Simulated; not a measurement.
C₃H₈N₂Si: nudged elastic band

The run: nudged elastic band of C₃H₈N₂Si. Method and program: RHF/def2-SVP.

It belongs to a series of runs on one base structure; here: band between the two ends.

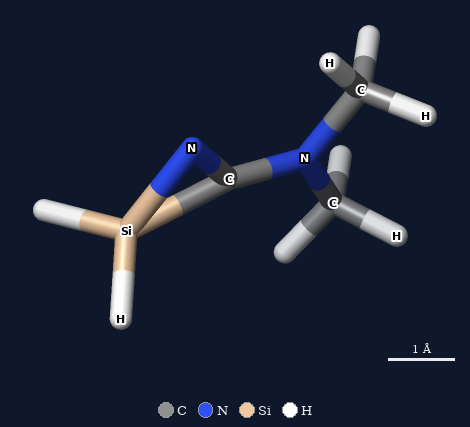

Figure 1. The input geometry (stick view, seen at a tilt). Bond lengths as drawn: C–H 1.09 Å, C–N 1.28 to 1.45 Å, C–Si 1.78 Å, H–Si 1.47 Å and N–Si 1.74 Å.

**Input**
```yaml
crystal:
  periodic: [false, false, false]
  atoms:
    - { symbol: C, position_ang: [-0.9385, -0.899469, 1.052785] }
    - { symbol: "N", position_ang: [0.159978, -0.397132, 0.269657] }
    - { symbol: C, position_ang: [1.434715, -1.070763, 0.375652] }
    - { symbol: C, position_ang: [0.022847, 0.659325, -0.541755] }
    - { symbol: "N", position_ang: [0.861048, 1.248691, -1.310366] }
    - { symbol: Si, position_ang: [-0.686436, 2.039754, -1.41886] }
    - { symbol: H, position_ang: [-1.824969, -0.297895, 0.868532] }
    - { symbol: H, position_ang: [-1.165651, -1.937548, 0.793827] }
    - { symbol: H, position_ang: [-0.711197, -0.861081, 2.121955] }
    - { symbol: H, position_ang: [2.153292, -0.570983, -0.266633] }
    - { symbol: H, position_ang: [1.34969, -2.116225, 0.066465] }
    - { symbol: H, position_ang: [1.802295, -1.047329, 1.405159] }
    - { symbol: H, position_ang: [-0.92213, 3.348711, -0.785568] }
    - { symbol: H, position_ang: [-1.547983, 1.872944, -2.602049] }
basis:
  gaussian: { orbitals: def2-SVP }
hamiltonian:
  xc: hf
neb:
  order_check: false
  images: 5
  f_tol: 0.03
  max_iterations: 60
  initial_path: idpp
  optimiser: fire
  climbing: immediate
  final_atoms:
    - { symbol: C, position_ang: [-0.93780692, -0.89865992, 1.05405927] }
    - { symbol: "N", position_ang: [0.15487333, -0.4080917, 0.25572414] }
    - { symbol: C, position_ang: [1.40257978, -1.13757912, 0.28950719] }
    - { symbol: C, position_ang: [0.03178176, 0.67801694, -0.51789064] }
    - { symbol: "N", position_ang: [0.86590601, 1.25874375, -1.29732742] }
    - { symbol: Si, position_ang: [-0.65121635, 2.11307586, -1.32503411] }
    - { symbol: H, position_ang: [-1.22361756, -1.9112165, 0.75448898] }
    - { symbol: H, position_ang: [-0.67063123, -0.92404677, 2.11420938] }
    - { symbol: H, position_ang: [-1.80062828, -0.24844831, 0.93309355] }
    - { symbol: H, position_ang: [2.12197632, -0.63761309, -0.35164042] }
    - { symbol: H, position_ang: [1.26483741, -2.16304413, -0.06441901] }
    - { symbol: H, position_ang: [1.80102255, -1.17747337, 1.30674614] }
    - { symbol: H, position_ang: [-0.81117261, 3.40885832, -0.64294545] }
    - { symbol: H, position_ang: [-1.56090521, 2.01847804, -2.47977061] }
```

Run on 2 threads of Arm Neoverse V1, 24 GiB of memory available, shared host.

Run as:
```bash
dft run input.yaml --threads 2 --pin off --max-ram 3072MiB --backend cpu --events-out ev --progress --plain --runs-dir out
```

**Output**
```
Engine: dft, aarch64-unknown-linux-gnu
Functional definition: HF
  exchange = exact_x
  correlation = 0
1437 factors; integrals over basis functions are off by at most 3.2e-4 eV
mean field evaluation 1: about -14030.5847 eV, gradient 3.8e1 eV
mean field evaluation 2: about -14030.7805 eV, gradient 3.8e1 eV
mean field evaluation 4: about -14034.7935 eV, gradient 5.5e0 eV
mean field evaluation 8: about -14034.8952 eV, gradient 3.9e-1 eV
mean field -14034.89694021 eV, -515.7729493577 hartree, gradient 1.5e-5 eV, S^2 0.000000; 0 other end points of the search recorded, 0 dependent functions left out
the calculation of the forces begins
reference -14034.89694021 eV, -515.7729493577 hartree; 27, 27 occupied and 101, 101 virtual orbitals, 1437 factors
1437 factors; integrals over basis functions are off by at most 5.9e-4 eV
mean field evaluation 16: about -14033.5380 eV, gradient 2.4e1 eV
mean field -14034.89691648 eV, -515.7729484858 hartree, gradient 1.5e-5 eV, S^2 0.000000; 0 other end points of the search recorded, 0 dependent functions left out
[... from here on the field's lines of each further geometry are left out, up to the last ...]
NEB iter   1: max|band force component| = 9.856e-1 eV/Å  barrier→ = 0.1637 eV  barrier← = 0.1637 eV  CI = image 3  Δτ_max = 0.0157 Å  (265 SCF iters)
NEB iter   2: max|band force component| = 6.232e-1 eV/Å  barrier→ = 0.1313 eV  barrier← = 0.1312 eV  CI = image 3  Δτ_max = 0.0258 Å  (182 SCF iters)
NEB iter   3: max|band force component| = 9.243e-1 eV/Å  barrier→ = 0.1120 eV  barrier← = 0.1120 eV  CI = image 3  Δτ_max = 0.0323 Å  (185 SCF iters)
NEB iter   4: max|band force component| = 5.823e-1 eV/Å  barrier→ = 0.0831 eV  barrier← = 0.0831 eV  CI = image 3  Δτ_max = 0.0350 Å  (185 SCF iters)
NEB iter   5: max|band force component| = 6.230e-1 eV/Å  barrier→ = 0.0811 eV  barrier← = 0.0811 eV  CI = image 3  Δτ_max = 0.0025 Å  (185 SCF iters)
NEB iter   6: max|band force component| = 3.892e-1 eV/Å  barrier→ = 0.0758 eV  barrier← = 0.0758 eV  CI = image 3  Δτ_max = 0.0040 Å  (150 SCF iters)
NEB iter   7: max|band force component| = 1.755e-1 eV/Å  barrier→ = 0.0714 eV  barrier← = 0.0713 eV  CI = image 3  Δτ_max = 0.0037 Å  (151 SCF iters)
NEB iter   8: max|band force component| = 3.971e-1 eV/Å  barrier→ = 0.0717 eV  barrier← = 0.0717 eV  CI = image 3  Δτ_max = 0.0004 Å  (149 SCF iters)
NEB iter   9: max|band force component| = 3.620e-1 eV/Å  barrier→ = 0.0713 eV  barrier← = 0.0712 eV  CI = image 3  Δτ_max = 0.0008 Å  (130 SCF iters)
NEB iter  10: max|band force component| = 2.950e-1 eV/Å  barrier→ = 0.0706 eV  barrier← = 0.0705 eV  CI = image 3  Δτ_max = 0.0011 Å  (139 SCF iters)
NEB iter  11: max|band force component| = 2.023e-1 eV/Å  barrier→ = 0.0698 eV  barrier← = 0.0698 eV  CI = image 3  Δτ_max = 0.0013 Å  (144 SCF iters)
NEB iter  12: max|band force component| = 1.121e-1 eV/Å  barrier→ = 0.0692 eV  barrier← = 0.0692 eV  CI = image 3  Δτ_max = 0.0013 Å  (146 SCF iters)
NEB iter  13: max|band force component| = 1.025e-1 eV/Å  barrier→ = 0.0689 eV  barrier← = 0.0689 eV  CI = image 3  Δτ_max = 0.0011 Å  (144 SCF iters)
NEB iter  14: max|band force component| = 1.399e-1 eV/Å  barrier→ = 0.0689 eV  barrier← = 0.0688 eV  CI = image 3  Δτ_max = 0.0001 Å  (143 SCF iters)
NEB iter  15: max|band force component| = 1.266e-1 eV/Å  barrier→ = 0.0688 eV  barrier← = 0.0688 eV  CI = image 3  Δτ_max = 0.0003 Å  (118 SCF iters)
NEB iter  16: max|band force component| = 1.028e-1 eV/Å  barrier→ = 0.0687 eV  barrier← = 0.0686 eV  CI = image 3  Δτ_max = 0.0004 Å  (131 SCF iters)
NEB iter  17: max|band force component| = 8.574e-2 eV/Å  barrier→ = 0.0685 eV  barrier← = 0.0685 eV  CI = image 3  Δτ_max = 0.0005 Å  (135 SCF iters)
NEB iter  18: max|band force component| = 6.534e-2 eV/Å  barrier→ = 0.0684 eV  barrier← = 0.0683 eV  CI = image 3  Δτ_max = 0.0005 Å  (138 SCF iters)
NEB iter  19: max|band force component| = 5.949e-2 eV/Å  barrier→ = 0.0682 eV  barrier← = 0.0682 eV  CI = image 3  Δτ_max = 0.0005 Å  (137 SCF iters)
NEB iter  20: max|band force component| = 6.777e-2 eV/Å  barrier→ = 0.0681 eV  barrier← = 0.0681 eV  CI = image 3  Δτ_max = 0.0005 Å  (129 SCF iters)
NEB iter  21: max|band force component| = 7.218e-2 eV/Å  barrier→ = 0.0680 eV  barrier← = 0.0680 eV  CI = image 3  Δτ_max = 0.0006 Å  (125 SCF iters)
NEB iter  22: max|band force component| = 7.074e-2 eV/Å  barrier→ = 0.0679 eV  barrier← = 0.0678 eV  CI = image 3  Δτ_max = 0.0008 Å  (134 SCF iters)
NEB iter  23: max|band force component| = 5.870e-2 eV/Å  barrier→ = 0.0677 eV  barrier← = 0.0676 eV  CI = image 3  Δτ_max = 0.0009 Å  (139 SCF iters)
NEB iter  24: max|band force component| = 3.904e-2 eV/Å  barrier→ = 0.0675 eV  barrier← = 0.0674 eV  CI = image 3  Δτ_max = 0.0010 Å  (138 SCF iters)
NEB iter  25: max|band force component| = 4.763e-2 eV/Å  barrier→ = 0.0673 eV  barrier← = 0.0673 eV  CI = image 3  Δτ_max = 0.0011 Å  (139 SCF iters)
NEB iter  26: max|band force component| = 6.223e-2 eV/Å  barrier→ = 0.0672 eV  barrier← = 0.0672 eV  CI = image 3  Δτ_max = 0.0013 Å  (139 SCF iters)
NEB iter  27: max|band force component| = 7.021e-2 eV/Å  barrier→ = 0.0671 eV  barrier← = 0.0670 eV  CI = image 3  Δτ_max = 0.0015 Å  (139 SCF iters)
NEB iter  28: max|band force component| = 6.508e-2 eV/Å  barrier→ = 0.0669 eV  barrier← = 0.0669 eV  CI = image 3  Δτ_max = 0.0018 Å  (134 SCF iters)
NEB iter  29: max|band force component| = 4.785e-2 eV/Å  barrier→ = 0.0667 eV  barrier← = 0.0667 eV  CI = image 3  Δτ_max = 0.0021 Å  (140 SCF iters)
NEB iter  30: max|band force component| = 6.025e-2 eV/Å  barrier→ = 0.0666 eV  barrier← = 0.0666 eV  CI = image 3  Δτ_max = 0.0023 Å  (139 SCF iters)
NEB iter  31: max|band force component| = 3.991e-2 eV/Å  barrier→ = 0.0664 eV  barrier← = 0.0664 eV  CI = image 3  Δτ_max = 0.0025 Å  (138 SCF iters)
NEB iter  32: max|band force component| = 4.762e-2 eV/Å  barrier→ = 0.0663 eV  barrier← = 0.0663 eV  CI = image 3  Δτ_max = 0.0005 Å  (142 SCF iters)
the calculation of the forces begins
reference -14034.88362099 eV, -515.7724598857 hartree; 27, 27 occupied and 101, 101 virtual orbitals, 1437 factors
1437 factors; integrals over basis functions are off by at most 4.6e-4 eV
mean field -14034.83068610 eV, -515.7705145642 hartree, gradient 2.5e-5 eV, S^2 0.000000; 1 other end points of the search recorded, 0 dependent functions left out
the calculation of the forces begins
reference -14034.83068610 eV, -515.7705145642 hartree; 27, 27 occupied and 101, 101 virtual orbitals, 1437 factors
NEB iter  33: max|band force component| = 2.656e-2 eV/Å  barrier→ = 0.0663 eV  barrier← = 0.0662 eV  CI = image 3  Δτ_max = 0.0000 Å  (329 SCF iters)
```

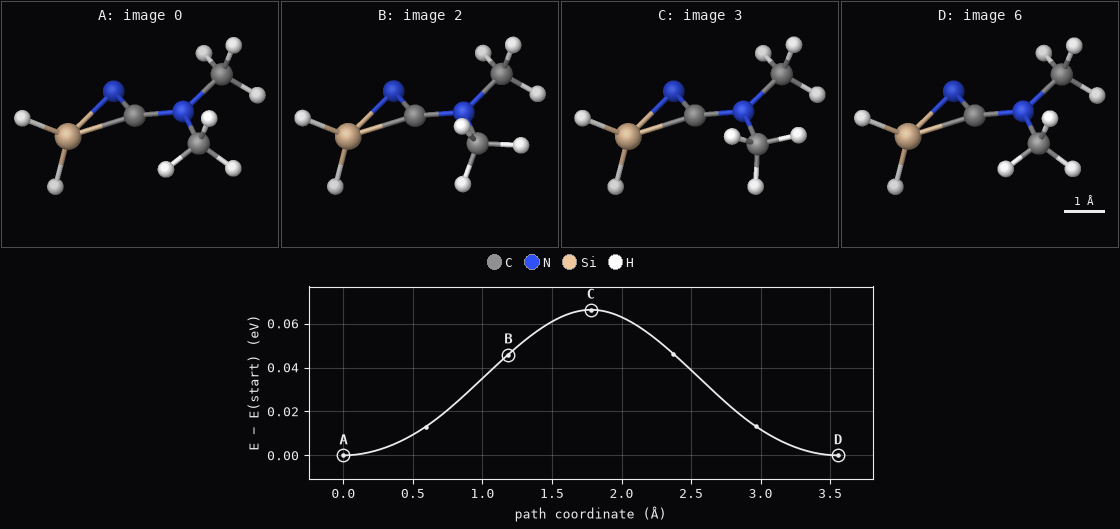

Figure 2. Images of the last band (counted from 0; ball-and-stick, seen at a tilt) above the energy along the path; the line is a cubic interpolation that uses the forces. The highest image is number 3, 0.066 eV above the start and 0.066 eV above the end (the climbing image); start and end have the same energy. The path is 3.56 Å long. The band converged in 33 iterations.

```
Total energy: -14034.83068610 eV, -515.7705145642 hartree
Atom 0 at    -0.991118    -0.934444     0.971245 Å, force     0.004318     0.004271    -0.004484 eV/Å
Atom 1 at     0.131449    -0.461922     0.191901 Å, force     0.002254    -0.001237    -0.001967 eV/Å
Atom 2 at     1.320952    -1.278671     0.068705 Å, force    -0.005966     0.007295    -0.001059 eV/Å
Atom 3 at     0.075200     0.725823    -0.424315 Å, force    -0.001982     0.007859    -0.004671 eV/Å
Atom 4 at     0.925286     1.341408    -1.158943 Å, force    -0.009552    -0.009957     0.010729 eV/Å
Atom 5 at    -0.516039     2.306435    -1.000701 Å, force     0.000478    -0.006867     0.003734 eV/Å
Atom 6 at    -1.893875    -1.034263     0.364819 Å, force     0.011153     0.001448    -0.005186 eV/Å
Atom 7 at    -0.751880    -1.915674     1.377046 Å, force    -0.001217     0.007447    -0.003374 eV/Å
Atom 8 at    -1.213025    -0.270535     1.809610 Å, force     0.011755     0.001052    -0.006433 eV/Å
Atom 9 at     2.041071    -0.743753    -0.542482 Å, force     0.020682    -0.025186     0.003114 eV/Å
Atom 10 at     1.096654    -2.236056    -0.408997 Å, force    -0.007022     0.008798     0.007317 eV/Å
Atom 11 at     1.767293    -1.476720     1.046596 Å, force    -0.012108     0.004714    -0.004096 eV/Å
Atom 12 at    -0.537244     3.507952    -0.148560 Å, force    -0.009539    -0.002983    -0.001913 eV/Å
Atom 13 at    -1.467726     2.441420    -2.117123 Å, force    -0.003254     0.003346     0.008289 eV/Å
Dipole moment:    -0.416233    -0.259721     0.335273 e Å
this run last wrote the band of iteration 33 to [file]
```

**The last band as extended XYZ (Å, eV, eV/Å)**
```
14
Properties=species:S:1:pos:R:3:forces:R:3 image=0 energy=-14034.89694
C    -0.9385   -0.8995    1.0528    0.0058   0.0009  -0.0022
N     0.1600   -0.3971    0.2697   -0.0027  -0.0003   0.0027
C     1.4347   -1.0708    0.3757    0.0012  -0.0019  -0.0011
C     0.0228    0.6593   -0.5418   -0.0030   0.0041  -0.0065
N     0.8610    1.2487   -1.3104    0.0025  -0.0019   0.0050
Si   -0.6864    2.0398   -1.4189    0.0029  -0.0025  -0.0008
H    -1.8250   -0.2979    0.8685   -0.0017   0.0010   0.0000
H    -1.1657   -1.9375    0.7938   -0.0009  -0.0010   0.0000
H    -0.7112   -0.8611    2.1220    0.0003  -0.0004   0.0005
H     2.1533   -0.5710   -0.2666   -0.0019  -0.0018   0.0019
H     1.3497   -2.1162    0.0665    0.0004   0.0048   0.0019
H     1.8023   -1.0473    1.4052   -0.0013   0.0005  -0.0039
H    -0.9221    3.3487   -0.7856   -0.0002  -0.0009   0.0007
H    -1.5480    1.8729   -2.6020   -0.0014  -0.0006   0.0019
14
Properties=species:S:1:pos:R:3:forces:R:3 image=1 energy=-14034.88386
C    -0.9525   -0.9117    1.0311    0.0004   0.0031  -0.0046
N     0.1380   -0.4424    0.2147   -0.0056  -0.0099  -0.0150
C     1.3987   -1.1486    0.2749   -0.0041   0.0022   0.0007
C     0.0338    0.6774   -0.5128   -0.0065  -0.0053  -0.0194
N     0.8823    1.2827   -1.2574   -0.0023  -0.0024   0.0069
Si   -0.6335    2.1394   -1.2844    0.0021  -0.0014  -0.0018
H    -1.8921   -0.5079    0.6611   -0.0029   0.0225   0.0166
H    -1.0097   -2.0007    0.9865   -0.0127   0.0025  -0.0143
H    -0.8406   -0.6220    2.0811    0.0264  -0.0168   0.0005
H     2.1185   -0.6324   -0.3528    0.0139  -0.0085   0.0134
H     1.2853   -2.1737   -0.0871    0.0028  -0.0019   0.0148
H     1.7815   -1.1864    1.2986   -0.0021   0.0150  -0.0020
H    -0.7969    3.4168   -0.5694   -0.0117  -0.0054   0.0068
H    -1.5257    2.0804   -2.4551    0.0024   0.0064  -0.0025
14
Properties=species:S:1:pos:R:3:forces:R:3 image=2 energy=-14034.85103
C    -0.9722   -0.9205    1.0033    0.0029   0.0041  -0.0055
N     0.1280   -0.4635    0.1873   -0.0063  -0.0115  -0.0188
C     1.3630   -1.2185    0.1718   -0.0056   0.0065   0.0009
C     0.0515    0.6988   -0.4742   -0.0094  -0.0043  -0.0242
N     0.9034    1.3133   -1.2074   -0.0062  -0.0066   0.0116
Si   -0.5778    2.2272   -1.1431    0.0006  -0.0057   0.0008
H    -1.9218   -0.7613    0.4936   -0.0013   0.0308   0.0102
H    -0.8650   -1.9895    1.1835   -0.0112  -0.0013  -0.0220
H    -1.0137   -0.4174    1.9743    0.0349  -0.0166   0.0081
H     2.0823   -0.6895   -0.4455    0.0219  -0.0168   0.0142
H     1.2047   -2.2150   -0.2485   -0.0005   0.0017   0.0200
H     1.7744   -1.3303    1.1786   -0.0072   0.0188  -0.0015
H    -0.6697    3.4677   -0.3540   -0.0144  -0.0072   0.0051
H    -1.5000    2.2696   -2.2911    0.0018   0.0080   0.0011
14
Properties=species:S:1:pos:R:3:forces:R:3 image=3 energy=-14034.83069
C    -0.9911   -0.9344    0.9712    0.0043   0.0043  -0.0045
N     0.1314   -0.4619    0.1919    0.0023  -0.0012  -0.0020
C     1.3210   -1.2787    0.0687   -0.0060   0.0073  -0.0011
C     0.0752    0.7258   -0.4243   -0.0020   0.0079  -0.0047
N     0.9253    1.3414   -1.1589   -0.0096  -0.0100   0.0107
Si   -0.5160    2.3064   -1.0007    0.0005  -0.0069   0.0037
H    -1.8939   -1.0343    0.3648    0.0112   0.0014  -0.0052
H    -0.7519   -1.9157    1.3770   -0.0012   0.0074  -0.0034
H    -1.2130   -0.2705    1.8096    0.0118   0.0011  -0.0064
H     2.0411   -0.7438   -0.5425    0.0207  -0.0252   0.0031
H     1.0967   -2.2361   -0.4090   -0.0070   0.0088   0.0073
H     1.7673   -1.4767    1.0466   -0.0121   0.0047  -0.0041
H    -0.5372    3.5080   -0.1486   -0.0095  -0.0030  -0.0019
H    -1.4677    2.4414   -2.1171   -0.0033   0.0033   0.0083
14
Properties=species:S:1:pos:R:3:forces:R:3 image=4 energy=-14034.85059
C    -1.0022   -0.9551    0.9390    0.0041   0.0055  -0.0032
N     0.1333   -0.4589    0.1974    0.0104   0.0076   0.0164
C     1.2669   -1.3290   -0.0340   -0.0067   0.0053  -0.0015
C     0.0985    0.7523   -0.3739    0.0093   0.0171   0.0155
N     0.9486    1.3662   -1.1096   -0.0089  -0.0099   0.0059
Si   -0.4456    2.3795   -0.8592    0.0019  -0.0044   0.0039
H    -1.8078   -1.3089    0.2885    0.0243  -0.0278  -0.0122
H    -0.6849   -1.7888    1.5641    0.0066   0.0187   0.0152
H    -1.4038   -0.1814    1.5926   -0.0167   0.0128  -0.0246
H     1.9932   -0.7944   -0.6382    0.0120  -0.0284  -0.0073
H     0.9708   -2.2405   -0.5605   -0.0100   0.0143  -0.0066
H     1.7366   -1.6138    0.9108   -0.0133  -0.0111  -0.0075
H    -0.3952    3.5369    0.0508   -0.0031   0.0032  -0.0063
H    -1.4214    2.6070   -1.9391   -0.0098  -0.0028   0.0123
14
Properties=species:S:1:pos:R:3:forces:R:3 image=5 energy=-14034.88362
C    -1.0081   -0.9765    0.9114    0.0022   0.0051  -0.0012
N     0.1175   -0.4688    0.1688    0.0082   0.0060   0.0145
C     1.2050   -1.3710   -0.1394   -0.0042   0.0023   0.0007
C     0.1171    0.7726   -0.3349    0.0092   0.0126   0.0137
N     0.9743    1.3904   -1.0589   -0.0049  -0.0057   0.0016
Si   -0.3684    2.4450   -0.7161    0.0031  -0.0005   0.0007
H    -1.6846   -1.5708    0.2881    0.0237  -0.0199  -0.0045
H    -0.6592   -1.6103    1.7284   -0.0005   0.0162   0.0108
H    -1.5716   -0.1510    1.3403   -0.0196   0.0035  -0.0199
H     1.9431   -0.8387   -0.7313    0.0040  -0.0200  -0.0080
H     0.8528   -2.2376   -0.7061   -0.0052   0.0109  -0.0073
H     1.6792   -1.7302    0.7775   -0.0065  -0.0113  -0.0053
H    -0.2484    3.5462    0.2549    0.0004   0.0047  -0.0047
H    -1.3616    2.7717   -1.7537   -0.0099  -0.0041   0.0089
14
Properties=species:S:1:pos:R:3:forces:R:3 image=6 energy=-14034.89692
C    -0.9668   -0.9459    0.9842   -0.0023   0.0012  -0.0028
N     0.1255   -0.4531    0.1867    0.0034  -0.0037   0.0004
C     1.2905   -1.2955    0.0348   -0.0007   0.0014  -0.0010
C     0.0737    0.7389   -0.4215   -0.0045   0.0004   0.0014
N     0.9197    1.3425   -1.1702    0.0033   0.0001  -0.0018
Si   -0.4996    2.3327   -0.9767    0.0003  -0.0001   0.0014
H    -1.3724   -1.8736    0.5700    0.0003   0.0011   0.0008
H    -0.6459   -1.1473    2.0101    0.0010   0.0005   0.0012
H    -1.7626   -0.2058    1.0127    0.0002  -0.0013   0.0001
H     2.0217   -0.7802   -0.5803   -0.0011  -0.0018   0.0001
H     1.0276   -2.2423   -0.4451    0.0006   0.0015   0.0008
H     1.7379   -1.5176    1.0073   -0.0001   0.0007  -0.0005
H    -0.4862    3.5275   -0.1152   -0.0006   0.0001   0.0003
H    -1.4762    2.4906   -2.0681    0.0003   0.0000  -0.0005
```

**Key numbers**

| quantity | value |
| --- | --- |
| outcome | converged |
| highest image above the start | 0.066 eV |
| highest image above the end | 0.066 eV |
| wall time | 6 min (CPU time 12 min) |
| peak memory | 0.3 GiB |

Whether the highest image is a saddle point, and of what order, was not checked.
